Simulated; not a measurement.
# An O vacancy in zincblende ZnO, 63 atoms, charge 0

How high is the barrier for this jump? The start is relaxed, a band joins it to the far end, and PBEsol and HSE06 are the levels used.

Method: density functional theory, PAW datasets, plane waves.

**1. The system as built**

63 atoms (32 Zn, 31 O); a = 9.097 Å, b = 9.097 Å, c = 9.097 Å, α = 90.00°, β = 90.00°, γ = 90.00°. All atoms were shaken off their sites by about 0.02 Å along each axis. Defect site 1: (0.625, 0.625, 0.625).

The runs, in order: (2) PBEsol relaxation at the single k point (¼, ¼, ¼), on 1 × NVIDIA GB200 with 8 threads of Arm Neoverse-V2; (3) HSE06 single point at the single k point (¼, ¼, ¼), on 1 × NVIDIA GB200 with 8 threads of Arm Neoverse-V2; (4) PBEsol band at the single k point (¼, ¼, ¼), on 1 × NVIDIA GB200 with 8 threads of Arm Neoverse-V2; (5) HSE06 single point at the single k point (¼, ¼, ¼), on 1 × NVIDIA GB200 with 8 threads of Arm Neoverse-V2.

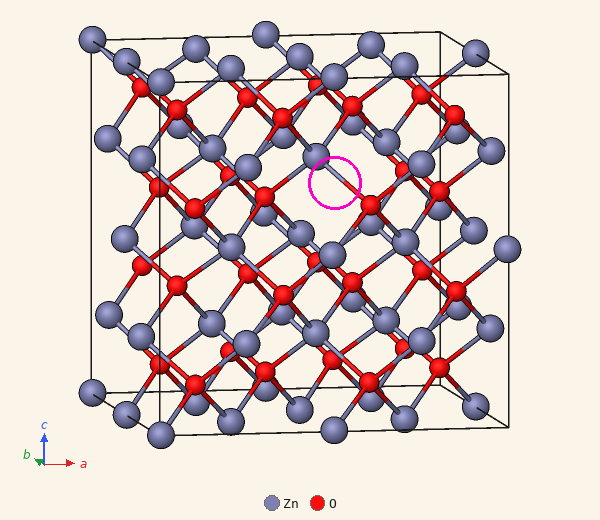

The starting cell, seen slightly off an axis (zinc blue, oxygen red). Rings mark the defect. Atoms on faces are repeated.

**2. Relaxation of the positions (PBEsol)**

in.yaml

```yaml
crystal:
  lattice:
    - [9.097311, 0.000000, 0.000000]
    - [0.000000, 9.097311, 0.000000]
    - [0.000000, 0.000000, 9.097311]
  atoms:
    - { symbol: Zn, position: [0.004510, 0.002216, 0.001125] }
    - { symbol: Zn, position: [0.995467, 0.995969, 0.505168] }
    - { symbol: Zn, position: [0.003484, 0.499433, 0.999293] }
    - { symbol: Zn, position: [0.998189, 0.499944, 0.497499] }
    - { symbol: Zn, position: [0.500515, 0.000733, 0.003856] }
    - { symbol: Zn, position: [0.495856, 0.003243, 0.499447] }
    - { symbol: Zn, position: [0.499768, 0.501276, 0.001259] }
    - { symbol: Zn, position: [0.503089, 0.499846, 0.500128] }
    - { symbol: Zn, position: [0.253449, 0.249385, 0.003574] }
    - { symbol: Zn, position: [0.255234, 0.251337, 0.497611] }
    - { symbol: Zn, position: [0.251070, 0.748121, 0.999601] }
    - { symbol: Zn, position: [0.247420, 0.751812, 0.499425] }
    - { symbol: Zn, position: [0.751172, 0.252934, 0.998926] }
    - { symbol: Zn, position: [0.753291, 0.249056, 0.500446] }
    - { symbol: Zn, position: [0.751981, 0.745663, 0.999208] }
    - { symbol: Zn, position: [0.753330, 0.753373, 0.497002] }
    - { symbol: Zn, position: [0.249799, 0.004493, 0.253845] }
    - { symbol: Zn, position: [0.254400, 0.004101, 0.752776] }
    - { symbol: Zn, position: [0.247813, 0.500511, 0.251677] }
    - { symbol: Zn, position: [0.250176, 0.503418, 0.747190] }
    - { symbol: Zn, position: [0.750512, 0.999829, 0.250737] }
    - { symbol: Zn, position: [0.749790, 0.999560, 0.751605] }
    - { symbol: Zn, position: [0.747057, 0.501071, 0.248750] }
    - { symbol: Zn, position: [0.748700, 0.502521, 0.752926] }
    - { symbol: Zn, position: [0.996073, 0.248287, 0.250632] }
    - { symbol: Zn, position: [0.999212, 0.249334, 0.752957] }
    - { symbol: Zn, position: [0.002064, 0.748677, 0.252412] }
    - { symbol: Zn, position: [0.998706, 0.750282, 0.751075] }
    - { symbol: Zn, position: [0.496477, 0.249658, 0.248778] }
    - { symbol: Zn, position: [0.497905, 0.250157, 0.748516] }
    - { symbol: Zn, position: [0.496929, 0.749910, 0.250051] }
    - { symbol: Zn, position: [0.501005, 0.745867, 0.749861] }
    - { symbol: O, position: [0.126938, 0.124198, 0.126035] }
    - { symbol: O, position: [0.125651, 0.124897, 0.625592] }
    - { symbol: O, position: [0.124842, 0.629110, 0.124031] }
    - { symbol: O, position: [0.121295, 0.625125, 0.625716] }
    - { symbol: O, position: [0.625026, 0.125880, 0.121426] }
    - { symbol: O, position: [0.629257, 0.123986, 0.623448] }
    - { symbol: O, position: [0.617847, 0.623600, 0.125839] }
    - { symbol: O, position: [0.375822, 0.373026, 0.127424] }
    - { symbol: O, position: [0.374432, 0.374844, 0.622709] }
    - { symbol: O, position: [0.374071, 0.872292, 0.124596] }
    - { symbol: O, position: [0.374897, 0.878973, 0.621874] }
    - { symbol: O, position: [0.875515, 0.375555, 0.127050] }
    - { symbol: O, position: [0.875441, 0.375679, 0.626191] }
    - { symbol: O, position: [0.874760, 0.873950, 0.121694] }
    - { symbol: O, position: [0.874736, 0.874544, 0.624484] }
    - { symbol: O, position: [0.378810, 0.122098, 0.374531] }
    - { symbol: O, position: [0.376906, 0.125863, 0.875733] }
    - { symbol: O, position: [0.375947, 0.623720, 0.376134] }
    - { symbol: O, position: [0.373855, 0.623566, 0.874122] }
    - { symbol: O, position: [0.874823, 0.126546, 0.373173] }
    - { symbol: O, position: [0.869512, 0.121987, 0.872831] }
    - { symbol: O, position: [0.874878, 0.623788, 0.373155] }
    - { symbol: O, position: [0.873411, 0.626151, 0.870980] }
    - { symbol: O, position: [0.123820, 0.376081, 0.376764] }
    - { symbol: O, position: [0.123217, 0.373543, 0.874949] }
    - { symbol: O, position: [0.122283, 0.877220, 0.373826] }
    - { symbol: O, position: [0.121476, 0.875478, 0.878929] }
    - { symbol: O, position: [0.626161, 0.375900, 0.374363] }
    - { symbol: O, position: [0.625489, 0.373249, 0.874001] }
    - { symbol: O, position: [0.622438, 0.870910, 0.372619] }
    - { symbol: O, position: [0.625962, 0.875543, 0.872862] }
  symmetry: { detect: false }
kpoints:
  mp_grid: { grid: [1, 1, 1], shift: [0.25, 0.25, 0.25] }
hamiltonian:
  xc: pbesol
scf:
  occupations: { method: fermi_dirac, width: 0.01 }
relax:
  f_tol: 0.03
  max_steps: 80
  escape_saddle: false
  adjacent_minimum: "off"
output:
  forces: true
  eigenvalues: true
  populations: true
```

On the command line:

```console
> dft run in.yaml --threads 8 --pin off --max-ram 118750MiB --runs-dir r --events-out ev --progress --plain --backend cuda --devices 0, --max-vram 170GiB
```

From the report of the run (the log itself wasn't saved):

| item | value |
| --- | --- |
| plane waves | 14771 |
| k points | 1 |
| bands | 348 |
| electrons | 570 |
| SCF iterations of the last step | 7 |
| free energy (eV) | -122385.6695 |
| E at zero smearing (eV) | -122385.6695 |
| Fermi energy (eV) | 8.074 |
| largest force (eV/Å) | 0.011 on atom 43 |

Run time: 3.7 s. Hardware: 1 × NVIDIA GB200 with 8 threads of Arm Neoverse-V2, shared host; peak host memory 1.8 GiB.

Step by step:

| accepted step | energy change (eV) | largest force component (eV/Å) | SCF cycles |
| --- | --- | --- | --- |
| 1 | 0.000 | 0.859 | 7 |
| 2 | -0.443 | 0.563 | 6 |
| 3 | -0.737 | 0.197 | 7 |
| 4 | -0.763 | 0.038 | 6 |
| 5 | -0.765 | 0.010 | 7 |

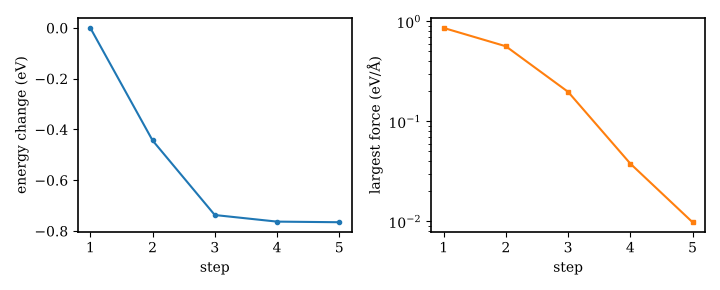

Energy and largest force component along the relaxation.

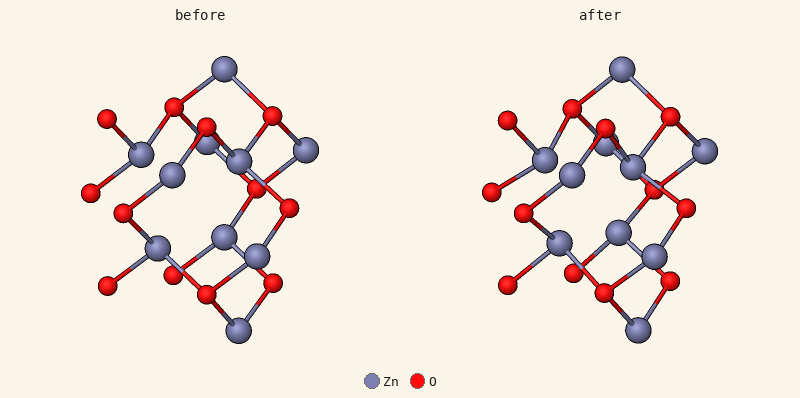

Close-up of the defect before (left) and after (right) the relaxation.

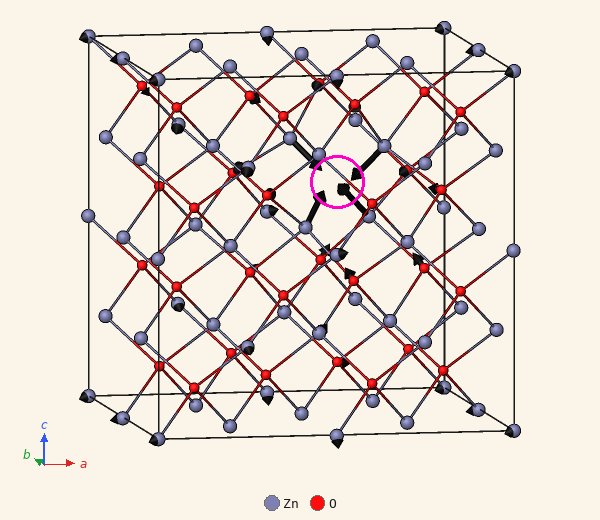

The relaxed cell; black arrows show the larger shifts of the atoms, drawn 6 times longer.

The shell about the vacant site (Å):

| atom | before (Å) | after (Å) | own shift (Å) |
| --- | --- | --- | --- |
| Zn8 | 1.954 | 1.741 | 0.214 |
| Zn24 | 1.965 | 1.747 | 0.221 |
| Zn32 | 1.942 | 1.748 | 0.195 |
| Zn16 | 2.021 | 1.750 | 0.271 |
| O45 | 3.215 | 3.153 | 0.062 |
| O55 | 3.180 | 3.154 | 0.043 |
| O60 | 3.215 | 3.154 | 0.068 |
| O54 | 3.228 | 3.154 | 0.079 |

Top filled level 7.161 eV, lowest empty level 8.988 eV: 1.83 eV apart at the single k point (¼, ¼, ¼).

**3. Single point with HSE06**

in.yaml

```yaml
crystal:
  lattice:
    - [9.097311, 0.000000, 0.000000]
    - [0.000000, 9.097311, 0.000000]
    - [0.000000, 0.000000, 9.097311]
  atoms:
    - { symbol: Zn, position: [0.999594, 0.999876, 0.999823] }
    - { symbol: Zn, position: [0.997825, 0.998073, 0.500849] }
    - { symbol: Zn, position: [0.997778, 0.500953, 0.998012] }
    - { symbol: Zn, position: [0.999089, 0.500789, 0.500725] }
    - { symbol: Zn, position: [0.500737, 0.998002, 0.997905] }
    - { symbol: Zn, position: [0.500544, 0.999267, 0.500657] }
    - { symbol: Zn, position: [0.500524, 0.500719, 0.999128] }
    - { symbol: Zn, position: [0.514306, 0.514599, 0.514592] }
    - { symbol: Zn, position: [0.250210, 0.250443, 0.999883] }
    - { symbol: Zn, position: [0.252250, 0.252477, 0.501071] }
    - { symbol: Zn, position: [0.252011, 0.748881, 0.997904] }
    - { symbol: Zn, position: [0.250954, 0.749434, 0.500581] }
    - { symbol: Zn, position: [0.748633, 0.252213, 0.997927] }
    - { symbol: Zn, position: [0.749172, 0.251250, 0.500540] }
    - { symbol: Zn, position: [0.749165, 0.749452, 0.998705] }
    - { symbol: Zn, position: [0.735899, 0.736075, 0.513875] }
    - { symbol: Zn, position: [0.250249, 0.999924, 0.250382] }
    - { symbol: Zn, position: [0.251952, 0.998005, 0.748832] }
    - { symbol: Zn, position: [0.252262, 0.501121, 0.252370] }
    - { symbol: Zn, position: [0.250903, 0.500627, 0.749428] }
    - { symbol: Zn, position: [0.748624, 0.997991, 0.252150] }
    - { symbol: Zn, position: [0.749213, 0.998834, 0.749289] }
    - { symbol: Zn, position: [0.749165, 0.500672, 0.251088] }
    - { symbol: Zn, position: [0.735734, 0.514103, 0.735964] }
    - { symbol: Zn, position: [0.999702, 0.250463, 0.250399] }
    - { symbol: Zn, position: [0.997731, 0.252254, 0.748815] }
    - { symbol: Zn, position: [0.997795, 0.748860, 0.252122] }
    - { symbol: Zn, position: [0.998597, 0.749466, 0.749398] }
    - { symbol: Zn, position: [0.500897, 0.252461, 0.252393] }
    - { symbol: Zn, position: [0.500361, 0.251155, 0.749343] }
    - { symbol: Zn, position: [0.500388, 0.749355, 0.251058] }
    - { symbol: Zn, position: [0.513768, 0.735873, 0.735786] }
    - { symbol: O, position: [0.124776, 0.125006, 0.124987] }
    - { symbol: O, position: [0.124826, 0.125121, 0.624963] }
    - { symbol: O, position: [0.124891, 0.625006, 0.125023] }
    - { symbol: O, position: [0.124848, 0.625136, 0.625084] }
    - { symbol: O, position: [0.624767, 0.125062, 0.125002] }
    - { symbol: O, position: [0.624861, 0.125106, 0.625012] }
    - { symbol: O, position: [0.624873, 0.625093, 0.124949] }
    - { symbol: O, position: [0.375645, 0.375842, 0.124745] }
    - { symbol: O, position: [0.379553, 0.379846, 0.623230] }
    - { symbol: O, position: [0.375472, 0.874135, 0.125185] }
    - { symbol: O, position: [0.379520, 0.870429, 0.626740] }
    - { symbol: O, position: [0.873871, 0.375663, 0.125206] }
    - { symbol: O, position: [0.870053, 0.379849, 0.626750] }
    - { symbol: O, position: [0.873899, 0.874124, 0.124766] }
    - { symbol: O, position: [0.870099, 0.870305, 0.622756] }
    - { symbol: O, position: [0.375613, 0.124829, 0.375799] }
    - { symbol: O, position: [0.375437, 0.125256, 0.874073] }
    - { symbol: O, position: [0.379604, 0.623278, 0.379787] }
    - { symbol: O, position: [0.379533, 0.626830, 0.870278] }
    - { symbol: O, position: [0.873848, 0.125251, 0.375628] }
    - { symbol: O, position: [0.873893, 0.124803, 0.874068] }
    - { symbol: O, position: [0.870098, 0.626800, 0.379731] }
    - { symbol: O, position: [0.870061, 0.622842, 0.870199] }
    - { symbol: O, position: [0.124557, 0.375877, 0.375803] }
    - { symbol: O, position: [0.124963, 0.375664, 0.874108] }
    - { symbol: O, position: [0.125005, 0.874127, 0.375610] }
    - { symbol: O, position: [0.124558, 0.874167, 0.874124] }
    - { symbol: O, position: [0.623004, 0.379919, 0.379788] }
    - { symbol: O, position: [0.626613, 0.379730, 0.870249] }
    - { symbol: O, position: [0.626554, 0.870292, 0.379694] }
    - { symbol: O, position: [0.622631, 0.870262, 0.870107] }
  symmetry: { detect: false }
kpoints:
  mp_grid: { grid: [1, 1, 1], shift: [0.25, 0.25, 0.25] }
hamiltonian:
  xc: hse06
scf:
  occupations: { method: fermi_dirac, width: 0.01 }
output:
  forces: true
  eigenvalues: true
  populations: true
  eigenstates: { kpoints: [[0.25, 0.25, 0.25]], e_range: [-6.0, 6.0], localisation: true }
```

On the command line:

```console
> dft run in.yaml --threads 8 --pin off --max-ram 118750MiB --runs-dir r --events-out ev --progress --plain --backend cuda --devices 0, --max-vram 170GiB
```

The log of this run was not kept. Its report gave:

| item | value |
| --- | --- |
| plane waves | 14771 |
| k points | 1 |
| bands | 348 |
| electrons | 570 |
| SCF iterations | 17 |
| outer exchange loops | 2 |
| free energy (eV) | -123805.2869 |
| E at zero smearing (eV) | -123805.2869 |
| Fermi energy (eV) | 8.039 |
| largest force (eV/Å) | 0.224 on atom 8 |

It took 15 s on 1 × NVIDIA GB200 with 8 threads of Arm Neoverse-V2, shared host; peak host memory 3.1 GiB.

Spacing of the frontier levels at the single k point (¼, ¼, ¼): 3.08 eV (6.497 to 9.581 eV).

The states next to the gap (eigenstates.tsv), from the top filled level:

| level (eV) | spin | filling | atoms sharing it | main element | its share | largest atom |
| --- | --- | --- | --- | --- | --- | --- |
| 0.00 | both | 2.00 | 15.6 | Zn | 0.55 | Zn32 (0.12) |
| 3.08 | both | 0.00 | 60.7 | Zn | 0.53 | – |

The largest force by HSE06 is 0.22 eV/Å, on Zn8: the geometry is not this level's minimum.

(Continued in part 2 of 2.)
